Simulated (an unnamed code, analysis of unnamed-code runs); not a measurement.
# A defect in a sheet: Re_S (site 2) in monolayer ReS2, part 2 of 3

Question: what does Re_S (site 2) cost in monolayer ReS2, which spin state does it take, and where do its states lie against the vacuum level? Model: a cell of 48 host atoms with 1 S taken out and 1 Re put in, with vacuum above and below.

unnamed code; plane-wave PAW DFT, PBEsol and LDA; supercells relaxed in a periodic cell with vacuum, the primitive cell and the final single points with the Coulomb interaction cut along the normal.

So far. Step 4 (Band edges against the vacuum level): The band edges were searched for over the zone, on the density of this mesh. The valence top lies 5.81 eV and the conduction bottom 4.35 eV below the vacuum level: a gap of 1.46 eV.

### Step 5. Relaxing the neutral defect

Level of this step: plane-wave PAW DFT, PBEsol, fully periodic cell with vacuum; relaxation of a defect in a monolayer at fixed charge, a uniform background where charged (unnamed code).

Atoms start from random displacements, so no symmetry is imposed. The relaxation runs in a plain periodic cell, 17 Å high against 34 Å with the cut-off, with 14 Å between the perfect sheet and its image; that is cheaper, but a defect with a dipole feels the field of its images there. Several total moments are run in turn (0 without spin polarisation, the others held), because an open shell can settle in more than one spin state.

File q0_M3.relax_smeared/input.yaml:

```yaml
crystal:
  lattice:
    - [12.8658224, 0.01484607, 0.0]
    - [-6.10523164, 11.08700769, 0.0]
    - [0.0, 0.0, 17.0]
  atoms:
    - { symbol: Re, position: [0.00030567, -0.00012102, 0.49670965] }
    - { symbol: Re, position: [0.18765637, 0.43848819, 0.50329033] }
    - { symbol: Re, position: [0.48686068, 0.21324215, 0.49913935] }
    - { symbol: Re, position: [0.20110131, 0.22512501, 0.50086062] }
    - { symbol: S, position: [0.29596586, 0.12727384, 0.4307865] }
    - { symbol: S, position: [0.31159659, 0.39658226, 0.42090872] }
    - { symbol: S, position: [0.3763652, 0.04178481, 0.57909114] }
    - { symbol: S, position: [0.14626728, 0.06112402, 0.59201865] }
    - { symbol: S, position: [0.39199598, 0.3110933, 0.56921342] }
    - { symbol: S, position: [0.06490282, 0.14687226, 0.39753115] }
    - { symbol: S, position: [0.12305889, 0.29149489, 0.60246885] }
    - { symbol: S, position: [0.04169449, 0.37724314, 0.40798136] }
    - { symbol: Re, position: [0.00030567, 0.49987898, 0.49670965] }
    - { symbol: Re, position: [0.18765637, 0.93848819, 0.50329033] }
    - { symbol: Re, position: [0.48686068, 0.71324215, 0.49913935] }
    - { symbol: Re, position: [0.20110131, 0.72512501, 0.50086062] }
    - { symbol: S, position: [0.29596586, 0.62727384, 0.4307865] }
    - { symbol: S, position: [0.31159659, 0.89658226, 0.42090872] }
    - { symbol: Re, position: [0.3763652, 0.54178481, 0.57909114] }
    - { symbol: S, position: [0.14626728, 0.56112402, 0.59201865] }
    - { symbol: S, position: [0.39199598, 0.8110933, 0.56921342] }
    - { symbol: S, position: [0.06490282, 0.64687226, 0.39753115] }
    - { symbol: S, position: [0.12305889, 0.79149489, 0.60246885] }
    - { symbol: S, position: [0.04169449, 0.87724314, 0.40798136] }
    - { symbol: Re, position: [0.50030567, -0.00012102, 0.49670965] }
    - { symbol: Re, position: [0.68765637, 0.43848819, 0.50329033] }
    - { symbol: Re, position: [0.98686068, 0.21324215, 0.49913935] }
    - { symbol: Re, position: [0.70110131, 0.22512501, 0.50086062] }
    - { symbol: S, position: [0.79596586, 0.12727384, 0.4307865] }
    - { symbol: S, position: [0.81159659, 0.39658226, 0.42090872] }
    - { symbol: S, position: [0.8763652, 0.04178481, 0.57909114] }
    - { symbol: S, position: [0.64626728, 0.06112402, 0.59201865] }
    - { symbol: S, position: [0.89199598, 0.3110933, 0.56921342] }
    - { symbol: S, position: [0.56490282, 0.14687226, 0.39753115] }
    - { symbol: S, position: [0.62305889, 0.29149489, 0.60246885] }
    - { symbol: S, position: [0.54169449, 0.37724314, 0.40798136] }
    - { symbol: Re, position: [0.50030567, 0.49987898, 0.49670965] }
    - { symbol: Re, position: [0.68765637, 0.93848819, 0.50329033] }
    - { symbol: Re, position: [0.98686068, 0.71324215, 0.49913935] }
    - { symbol: Re, position: [0.70110131, 0.72512501, 0.50086062] }
    - { symbol: S, position: [0.79596586, 0.62727384, 0.4307865] }
    - { symbol: S, position: [0.81159659, 0.89658226, 0.42090872] }
    - { symbol: S, position: [0.8763652, 0.54178481, 0.57909114] }
    - { symbol: S, position: [0.64626728, 0.56112402, 0.59201865] }
    - { symbol: S, position: [0.89199598, 0.8110933, 0.56921342] }
    - { symbol: S, position: [0.56490282, 0.64687226, 0.39753115] }
    - { symbol: S, position: [0.62305889, 0.79149489, 0.60246885] }
    - { symbol: S, position: [0.54169449, 0.87724314, 0.40798136] }
basis:
  ecutwfc: 420
  xc_grid: 2
hamiltonian:
  xc: pbesol
kpoints:
  mp_grid: { grid: [1, 1, 1] }
magnetization:
  spin_polarized: true
  initial_magnetization: 3
  spin_locking: { lock_magnetization: hard }
scf:
  occupations: { method: fermi_dirac, width: 0.01 }
  max_iter: 100
output:
  forces: true
relax:
  f_tol: 0.02
  max_steps: 80
  random_displacement: { amplitude: 0.08, seed: 5336 }
```

Run with:

```console
$ dft run input.yaml --threads 4 --pin off --max-ram 10362MiB --backend cpu --events-out ev --progress --plain --runs-dir out
```

Numbers of over 12 decimals in the logs are rounded to 6 here.

The log of the run:

```text
[...]
Crystal: 48 atoms, lattice volume = 2426.480 Å³
Basis set: ecut = 420 eV, 47459 PW (Γ), exchange–correlation on 180×180×240 points (8 copies of the dense FFT grid, shifted against one another)
Bands: 270, of which v1, the nominal top of the filled ones, is band 221 counted from 1 (220 counted from 0)
Symmetry: 1 space group operations
k-points: 1
[...]
Starting moments: Σ|m| = 3 μB on 48 of 48 sites
[...]
SCF iter   1: F=—  HF=-209971.285897 eV  |F-HF|=—  |Δ(HF+E_count)|=         —  Δρ=1.38e-2 (↑1.37e-2 ↓1.38e-2)  dr2=2.27e1  dr2_m=2.16e-1  M=3.000 μB ∫|m|=3.056 μB  β_m=0.30  ethr=3.10e-3  ⟨swp⟩=8.0  Hψ=2298  notcnv=0  defer=62
[...]
spin=Collinear: Resta preconditioning applied to the charge; magnetization (m = ρ↑ − ρ↓) channel mixes plain (no charge-response kernel on spin).
SCF iter   2: F=—  HF=-209976.961773 eV  |F-HF|=—  |Δ(HF+E_count)|=    5.68e0  Δρ=9.76e-3 (↑9.51e-3 ↓9.76e-3)  dr2=8.75e0  dr2_m=1.42e-1  M=3.000 μB ∫|m|=3.043 μB  β_m=0.56  ethr=3.10e-3  ⟨swp⟩=3.0  Hψ=876  notcnv=0  defer=85
[...]
SCF iter  12: F=-209985.409520 eV  HF=-209985.409520 eV  |F-HF|=1.55e-7  |Δ(HF+E_count)|=   2.91e-7  Δρ=1.53e-6 (↑1.53e-6 ↓1.25e-6)  dr2=2.79e-7  dr2_m=1.93e-8  M=3.000 μB ∫|m|=3.520 μB  ethr=1.84e-10  ⟨swp⟩=2.0  Hψ=1445  notcnv=0
SCF 1 converged in 12 iterations: F = -209985.409520 eV  dr2 = 2.79e-7
[...]
relax step   1: F+E_penalty+E_count = -209985.40951971 eV  Δ(F+E_penalty+E_count) = +0.000e0 eV  max|allowed force component| = 2.861e0 eV/Å  Δτ_max = 0.0000 Å  (12 SCF iters, dr2 threshold 1.00e-5 eV, accepted)
[...]
relax step   2: F+E_penalty+E_count = -209988.48667210 eV  Δ(F+E_penalty+E_count) = -3.077e0 eV  max|allowed force component| = 2.025e0 eV/Å  Δτ_max = 0.1972 Å  (7 SCF iters, dr2 threshold 1.00e-4 eV, accepted)
relax step   3: F+E_penalty+E_count = -209988.96187272 eV  Δ(F+E_penalty+E_count) = -4.752e-1 eV  max|allowed force component| = 1.210e0 eV/Å  Δτ_max = 0.2000 Å  (7 SCF iters, dr2 threshold 1.00e-4 eV, accepted)
relax step   4: F+E_penalty+E_count = -209989.15170191 eV  Δ(F+E_penalty+E_count) = -1.898e-1 eV  max|allowed force component| = 1.905e-1 eV/Å  Δτ_max = 0.2000 Å  (6 SCF iters, dr2 threshold 1.00e-4 eV, accepted)
relax step   5: F+E_penalty+E_count = -209989.16131947 eV  Δ(F+E_penalty+E_count) = -9.618e-3 eV  max|allowed force component| = 3.157e-1 eV/Å  Δτ_max = 0.0574 Å  (7 SCF iters, dr2 threshold 2.27e-6 eV, accepted)
relax step   6: F+E_penalty+E_count = -209989.17044482 eV  Δ(F+E_penalty+E_count) = -9.125e-3 eV  max|allowed force component| = 3.105e-2 eV/Å  Δτ_max = 0.0454 Å  (6 SCF iters, dr2 threshold 6.23e-6 eV, accepted)
[...]
relax step   7: F+E_penalty+E_count = -209989.17112973 eV  Δ(F+E_penalty+E_count) = -6.849e-4 eV  max|allowed force component| = 1.115e-2 eV/Å  Δτ_max = 0.0090 Å  (7 SCF iters, accepted)
SCF converged after 7 iterations
Stability checked in part: among states of this total moment the steps that led to this state did not find it unstable. No probe was made; neither looks for a lower state of another moment (fixed_total_moment; see scf.lower_state_search)
Magnetization: 3.0000 μB (222.0000 up, 219.0000 down)
Absolute magnetization: 3.4808 μB (∫|ρ↑−ρ↓|, with the PAW one-centre terms)
[...]
Per-site moments (μB) at R_I (Å): [(0.00428081, 0.956333), (-0.051943, 0.963392), (0.032659, 0.963040972587), [... 45 left out ...]
Free energy (F): -209989.171130 eV
[...]
Internal energy: -209989.171130 eV  (E = F + TS)
E sigma→0 (E₀):  -209989.171130 eV
Fermi energy:    1.133941 (↑ 1.293571, ↓ 0.767839) eV
[...]
--- Forces (eV/Å), atoms counted from 1 ---
  atom   1  Re    -0.00183398    -0.00150682    -0.00056442
  atom   2  Re     0.00370217     0.00209086     0.00248779
  [... 3 atoms left out ...]
  atom   6  S     -0.00234137     0.00090179     0.00175905
  [... 2 atoms left out ...]
  atom   9  S      0.00278445     0.00062851     0.00256126
  [... 1 atom left out ...]
  atom  11  S      0.00316535     0.00201630     0.00338049
  [... 3 atoms left out ...]
  atom  15  Re     0.00139157     0.00167971    -0.00342608
  [... 1 atom left out ...]
  atom  17  S     -0.00234013    -0.00448476     0.00040969
  [... 1 atom left out ...]
  atom  19  Re    -0.01114933    -0.00189404     0.00096897
  atom  20  S      0.00520721     0.00090102     0.00412244
  [... 16 atoms left out ...]
  atom  37  Re     0.00524610    -0.00250979    -0.00964742
  [... 9 atoms left out ...]
  atom  47  S     -0.00370592    -0.00149795    -0.00217314
  [... 1 atom left out ...]
  max |Σ_I F_I| component: 1.01e-4 eV/Å
--- Relaxed structure (7 steps of the walk, 7 accepted, 0 SCFs on fresh bases) ---
  F+E_penalty+E_count = -209989.17112973 eV   max|allowed force component| = 1.115e-2 eV/Å
  atoms:
    - { symbol: Re, position: [8.895181811211997e-5, -0.000940, 0.496476] }
    - { symbol: Re, position: [0.182583, 0.433532, 0.499647] }
    [... 3 atoms left out ...]
    - { symbol: S, position: [0.311018, 0.396519, 0.418671] }
    [... 2 atoms left out ...]
    - { symbol: S, position: [0.387947, 0.323691, 0.572430] }
    [... 1 atom left out ...]
    - { symbol: S, position: [0.119431, 0.289800, 0.601059] }
    [... 3 atoms left out ...]
    - { symbol: Re, position: [0.488907, 0.711728, 0.498945] }
    [... 1 atom left out ...]
    - { symbol: S, position: [0.296739, 0.625896, 0.431763] }
    [... 1 atom left out ...]
    - { symbol: Re, position: [0.365131, 0.526541, 0.584821] }
    - { symbol: S, position: [0.152781, 0.560518, 0.591528] }
    [... 16 atoms left out ...]
    - { symbol: Re, position: [0.505567, 0.503150, 0.492361] }
    [... 9 atoms left out ...]
    - { symbol: S, position: [0.624013, 0.789893, 0.602021] }
    [... 1 atom left out ...]
```

The job ended after 2.8 min (4 threads of Arm Neoverse V2, shared host; peak memory 3.8 GiB; 11 min of CPU time).

In the next tables energies count from the displaced start, and moves from the positions in the input.

The steps of the relaxation:

```csv
step,energy less that of the first step (eV),largest force component (eV/Å)
1,0.0000,2.8614
2,-3.0772,2.0248
3,-3.5524,1.2099
4,-3.7422,0.1905
5,-3.7518,0.3157
6,-3.7609,0.0310
7,-3.7616,0.0111
```

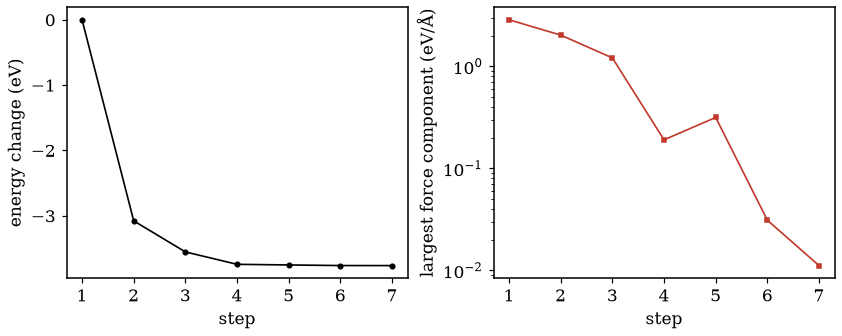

Energy and largest force along the relaxation.

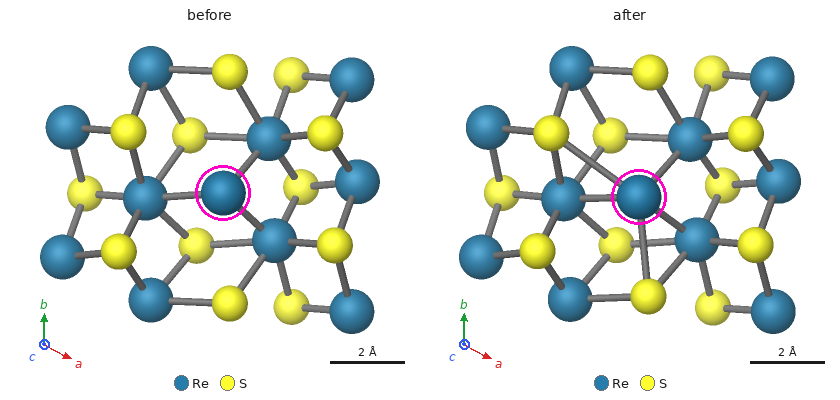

Before and after: the atoms that start within 5 Å of the centre. Re19, which moves most, is ringed if it is among them.

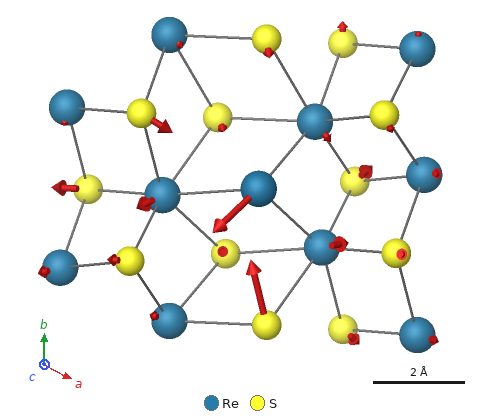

Displacements in the relaxation from the typed sites near the centre, exaggerated, the mean shift taken out; the longest in the cell stands for 0.20 Å.

The atoms that moved most (Å, from the sites as typed, ahead of the random displacement, the mean shift of all atoms taken out):

```csv
atom,dx,dy,dz,length
Re19,-0.052,-0.167,0.100,0.202
S9,-0.130,0.141,0.057,0.200
S12,-0.083,-0.040,-0.053,0.106
Re37,0.047,0.038,-0.071,0.093
Re2,-0.036,-0.053,-0.059,0.087
S20,0.086,-0.005,-0.006,0.087
S46,0.017,0.049,-0.052,0.074
S36,0.043,-0.010,-0.035,0.056
```

The atoms nearest to the centre after the run:

```csv
atom,distance (Å)
Re19,0.202
Re15,2.362
Re37,2.441
Re2,2.575
S9,2.837
S20,3.005
S17,3.083
S6,3.168
```

All neutral relaxations:

```csv
moment (μB),filling,outcome,structures computed,largest displacement from the input (Å),added thickness (Å),time
1,fixed,converged,11,0.34,0.07,7.4 min
3,smeared,converged,7,0.20,0.07,2.8 min
```

With the common shift of the atoms taken out, the largest displacement is 0.20 Å, and the sheet with its defect is 0.07 Å thicker than the perfect one.

### Step 6. Energies and states on the vacuum scale

Single points with the cut-off give energies without the images along the normal, and levels against the vacuum; the images in the plane remain.

The cell differs from the one that the last finished run ended in (c 17.000 → 34.000 Å).

File q0_M3.point.pbesol/input.yaml:

```yaml
crystal:
  lattice:
    - [12.8658224, 0.01484607, 0.0]
    - [-6.10523164, 11.08700769, 0.0]
    - [0.0, 0.0, 34.0]
  atoms:
    - { symbol: Re, position: [8.895e-05, -0.00094012, 0.49823795] }
    - { symbol: Re, position: [0.18258346, 0.43353157, 0.49982341] }
[... 6 atom lines left out ...]
    - { symbol: S, position: [0.38794726, 0.32369063, 0.53621521] }
[... 5 atom lines left out ...]
    - { symbol: Re, position: [0.48890676, 0.71172777, 0.49947247] }
[... 3 atom lines left out ...]
    - { symbol: Re, position: [0.36513096, 0.52654127, 0.54241065] }
    - { symbol: S, position: [0.15278124, 0.56051773, 0.54576408] }
[... 16 atom lines left out ...]
    - { symbol: Re, position: [0.50556743, 0.50315048, 0.49618075] }
[... 10 atom lines left out ...]
    - { symbol: S, position: [0.54163684, 0.87986919, 0.45414272] }
  periodic: [true, true, false]
basis:
  ecutwfc: 420
  xc_grid: 2
hamiltonian:
  xc: pbesol
kpoints:
  mp_grid: { grid: [1, 1, 1] }
magnetization:
  spin_polarized: true
  initial_magnetization: 3
  spin_locking: { lock_magnetization: hard }
scf:
  occupations: { method: fermi_dirac, width: 0.01 }
  max_iter: 100
output:
  forces: true
  eigenvalues: true
  eigenstates: { localisation: true }
  populations: true
checkpoint:
  write: "../q0_M3.point.pbesol.run"
  compress: false
  write_wavefunctions: false
  write_every: 100000
```

The log of the run:

```text
[...]
Crystal: 48 atoms, lattice volume = 4852.960 Å³
Basis set: ecut = 420 eV, 94867 PW (Γ), exchange–correlation on 180×180×480 points (8 copies of the dense FFT grid, shifted against one another)
Bands: 270, of which v1, the nominal top of the filled ones, is band 221 counted from 1 (220 counted from 0)
Symmetry: 1 space group operations
[...]
k-points: 1
[...]
Starting moments: Σ|m| = 3 μB on 48 of 48 sites
[...]
SCF iter   1: F=—  HF=-209978.270721 eV  |F-HF|=—  |Δ(HF+E_count)|=         —  Δρ=1.04e-2 (↑1.03e-2 ↓1.04e-2)  dr2=2.21e1  dr2_m=1.03e0  M=3.000 μB ∫|m|=3.080 μB  β_m=0.30  ethr=3.10e-3  ⟨swp⟩=12.0  Hψ=3564  notcnv=0  defer=31
[...]
SCF iter  15: F=-209989.169642 eV  HF=-209989.169642 eV  |F-HF|=1.86e-9  |Δ(HF+E_count)|=   1.26e-8  Δρ=1.79e-7 (↑1.79e-7 ↓1.63e-7)  dr2=5.02e-9  dr2_m=4.82e-10  M=3.000 μB ∫|m|=3.474 μB  ethr=3.37e-12  ⟨swp⟩=19.5  Hψ=3622  notcnv=0
SCF 1 converged in 15 iterations: F = -209989.169642 eV  dr2 = 5.02e-9
[...]
SCF converged after 15 iterations
[...]
Magnetization: 3.0000 μB (222.0000 up, 219.0000 down)
Absolute magnetization: 3.4810 μB (∫|ρ↑−ρ↓|, with the PAW one-centre terms)
[...]
Per-site moments (μB) at R_I (Å): [(0.00428219, 0.956333), (-0.051907, 0.963392), (0.032647, 0.963041), [... 45 left out ...]
Free energy (F): -209989.169642 eV
[...]
Internal energy: -209989.169642 eV  (E = F + TS)
E sigma→0 (E₀):  -209989.169642 eV
Fermi energy:    -4.787430 (↑ -4.627615, ↓ -5.153206) eV
[...]
--- Forces (eV/Å), atoms counted from 1 ---
  atom   1  Re    -0.00230001    -0.00117734     0.00048094
  atom   2  Re     0.00308336     0.00211876     0.00335448
  [... 3 atoms left out ...]
  atom   6  S     -0.00239500     0.00107024     0.00159041
  [... 2 atoms left out ...]
  atom   9  S      0.00244653     0.00050832     0.00297651
  [... 5 atoms left out ...]
  atom  15  Re     0.00202894     0.00193901    -0.00226470
  [... 1 atom left out ...]
  atom  17  S     -0.00242567    -0.00474085     0.00056694
  [... 1 atom left out ...]
  atom  19  Re    -0.01177312    -0.00225466    -0.00229784
  atom  20  S      0.00567861     0.00074165     0.00380268
  atom  21  S      0.00215021    -0.00047106    -0.00317159
  [... 15 atoms left out ...]
  atom  37  Re     0.00572880    -0.00214666    -0.00900460
  [... 9 atoms left out ...]
  atom  47  S     -0.00392610    -0.00166210    -0.00274564
  [... 1 atom left out ...]
  max |Σ_I F_I| component: 2.57e-5 eV/Å
--- Band table (eV) ---
[...]
° read free of the cell's end (the report's vacuum.weakly_bound_levels)
--- Löwdin populations: 48 sites ---
  site symbol       q [e]    m [muB]
     0     Re     14.5060     0.0060
     1     Re     14.5617    -0.0752
  [... 3 atoms left out ...]
     5      S      6.1376     0.0671
  [... 2 atoms left out ...]
     8      S      6.2930     0.0312
  [... 5 atoms left out ...]
    14     Re     14.5484    -0.0710
  [... 1 atom left out ...]
    16      S      6.2265     0.0699
  [... 1 atom left out ...]
    18     Re     14.6656     2.4252
    19      S      6.1150     0.0284
    20      S      6.2566     0.0130
  [... 15 atoms left out ...]
    36     Re     14.5498    -0.0096
  [... 9 atoms left out ...]
    46      S      6.0485     0.0243
  [... 1 atom left out ...]
  spilling = 0.009415 (of n_electrons = 441.000000)
```

It took 2.2 min on 4 threads; peak memory 7.2 GiB; 8.7 min of CPU time.

With the cut-off the largest force on the relaxed structure is 0.012 eV/Å, so the structure stays at rest.

[end of part 2 of 3]

[Logs are printed without paths, hosts, clocks, repeated set-up lines and the standing remarks that a program may print on its own settings, such as how far it seeks lower states.]

[Hosts, paths, dates, database ids (printed as entryN), source tags and the programs' standing remarks are cut or masked in the printed files.]

[Maps of the electrostatic potential energy from the unnamed code leave out the sawtooth potential of an applied field or a dipole correction, so their vacuum need not be flat.]
